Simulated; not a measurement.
Frequency calculation of C2H5AlF

The run: frequency calculation of C2H5AlF, multiplicity 2. Method and program: HF/STO-3G, UHF.

The geometry was optimised with HF/STO-3G. Figures and captions count atoms from 1; the log counts them from 0 in places.

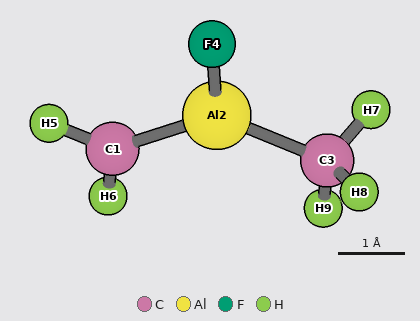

*The structure (ball-and-stick view, seen at a tilt; atoms are numbered from 1 in the order of the input). Sticks mark near contacts.*

Bond lengths as drawn: Al–C 1.87 to 1.89 Å, Al–F 1.61 Å and C–H 1.08 Å.

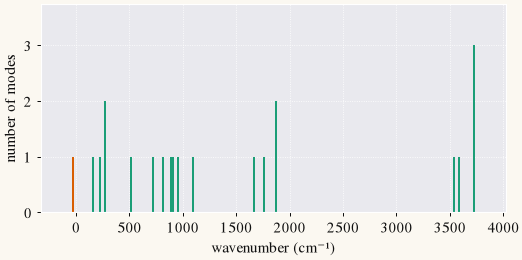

*Harmonic vibrational wavenumbers from the force constants; neighbouring modes closer than 17 cm⁻¹ are counted in one stick, and imaginary ones are drawn at negative wavenumbers.*

21 modes from 31i to 3735 cm⁻¹, 1 imaginary beyond 8i (31i cm⁻¹): not a clean minimum; so soft a mode can be a shallow saddle, an incomplete relaxation or noise of the force constants.

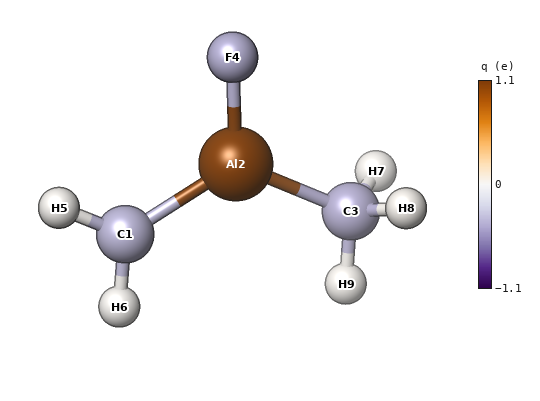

*Mulliken charges, as the colour of each atom (ball-and-stick view, seen at a tilt; atoms are numbered from 1 in the order of the input; Mulliken charges depend strongly on the basis).*

By element: C −0.45 to −0.38, Al +1.08, F −0.39 and H +0.02 to +0.03 e.

The input that produced these results follows, with the program's output.

**Input**
```yaml
crystal:
  periodic: [false, false, false]
  atoms:
    - {symbol: C, position_ang: [-0.662276, 1.533534, -0.790344]}
    - {symbol: Al, position_ang: [-0.113626, -0.242921, -0.612611]}
    - {symbol: C, position_ang: [0.585102, -0.968451, 0.988364]}
    - {symbol: F, position_ang: [-0.246356, -1.202057, -1.896038]}
    - {symbol: H, position_ang: [-1.063838, 1.958855, -1.701972]}
    - {symbol: H, position_ang: [-0.618305, 2.266338, 0.005798]}
    - {symbol: H, position_ang: [-0.017380, -1.791059, 1.353417]}
    - {symbol: H, position_ang: [1.585072, -1.360425, 0.849443]}
    - {symbol: H, position_ang: [0.640308, -0.240214, 1.786644]}
basis:
  gaussian:
    orbitals: STO-3G
magnetization:
  spin_polarized: true
  initial_magnetization: 1
hamiltonian:
  xc: hf
phonons:
  temperatures:
    t_min: 298.15
    t_max: 298.15
    t_step: 1
```

Launched with:
```bash
dft run run.yaml --threads 1 --pin off --max-ram 3480MiB --events-out events.jsonl --progress --plain --runs-dir runs
```

**Log**
```
Functional definition: HF
  name "HF"
  exchange = exact_x
  correlation = 0
402 factors; integrals over basis functions are off by at most 1.3e-5 eV
mean field evaluation 1: about -11285.3320 eV, gradient 1.5e1 eV
mean field evaluation 2: about -11285.3823 eV, gradient 1.5e1 eV
mean field evaluation 4: about -11287.3973 eV, gradient 1.2e0 eV
mean field evaluation 8: about -11287.4199 eV, gradient 1.3e-2 eV
mean field -11287.41991012 eV, -414.8050308088 hartree, gradient 2.1e-5 eV, S^2 0.764235; 0 other end points of the search recorded, 0 dependent functions left out
the calculation of the forces begins
reference -11287.41991012 eV, -414.8050308088 hartree; 20, 19 occupied and 9, 10 virtual orbitals, 402 factors
these checks for a lower state are left out or cut short: stability, starts, cluster_reference, orbital_swaps, neighbouring_geometries, increment
402 factors; integrals over basis functions are off by at most 1.3e-5 eV
mean field evaluation 16: about -11287.4199 eV, gradient 1.9e-6 eV
mean field -11287.41987129 eV, -414.8050293818 hartree, gradient 1.9e-6 eV, S^2 0.764230; 0 other end points of the search recorded, 0 dependent functions left out
[... from here on the field's lines of each further geometry are left out, up to the last ...]
the calculation of the forces begins
reference -11287.41982398 eV, -414.8050276433 hartree; 20, 19 occupied and 9, 10 virtual orbitals, 402 factors
these checks for a lower state are left out or cut short: stability, starts, cluster_reference, orbital_swaps, neighbouring_geometries, increment
402 factors; integrals over basis functions are off by at most 1.3e-5 eV
mean field evaluation 384: about -11287.4197 eV, gradient 1.0e-1 eV
mean field -11287.41982368 eV, -414.8050276324 hartree, gradient 1.9e-6 eV, S^2 0.764235; 0 other end points of the search recorded, 0 dependent functions left out
the calculation of the forces begins
reference -11287.41982368 eV, -414.8050276324 hartree; 20, 19 occupied and 9, 10 virtual orbitals, 402 factors
WARN: phonons: modes at or below zero, which the zero-point energy, F, S and C_V leave out: 1, the lowest at -30.80 cm⁻¹. A minimum has none, and a first-order saddle one
Total energy: -11287.41991012 eV, -414.8050308088 hartree
Atom 0 at    -0.662276     1.533534    -0.790344 Å, force     0.000168     0.000088     0.000073 eV/Å
Atom 1 at    -0.113626    -0.242921    -0.612611 Å, force    -0.000813    -0.000279    -0.000047 eV/Å
Atom 2 at     0.585102    -0.968451     0.988364 Å, force     0.000146     0.000210     0.000136 eV/Å
Atom 3 at    -0.246356    -1.202057    -1.896038 Å, force     0.000255    -0.000056    -0.000074 eV/Å
Atom 4 at    -1.063838     1.958855    -1.701972 Å, force    -0.000004    -0.000087    -0.000090 eV/Å
Atom 5 at    -0.618305     2.266338     0.005798 Å, force    -0.000066     0.000358     0.000089 eV/Å
Atom 6 at    -0.017380    -1.791059     1.353417 Å, force    -0.000112    -0.000030    -0.000279 eV/Å
Atom 7 at     1.585072    -1.360425     0.849443 Å, force     0.000251    -0.000194     0.000193 eV/Å
Atom 8 at     0.640308    -0.240214     1.786644 Å, force     0.000175    -0.000010    -0.000002 eV/Å
Dipole moment:     0.006870     0.093082     0.104753 e Å
Vibrations: -30.80 160.68 222.68 265.65 271.01 512.89 719.83 815.53 885.86 907.78 956.49 1096.02 1665.88 1762.32 1873.28 1875.26 3543.19 3581.97 3717.78 3729.32 3734.66 cm⁻¹, zero-point energy 2.002224 eV
```

**Key numbers**

| quantity | value |
| --- | --- |
| outcome | converged |
| total energy | −414.805031 hartree |
| basis functions | 29 |
| largest force | 0.001 eV/Å |
| ⟨S²⟩ | 0.764 |
| zero-point energy | 0.073580 hartree |
| dipole moment | 0.67 D |
| wavenumbers, lowest and highest | 31i and 3735 cm⁻¹ |
| hardware | 1 thread of Arm Neoverse V2, 24 GiB of memory available, shared host |
| wall time | 19 s |
| peak memory | 0.083 GiB |
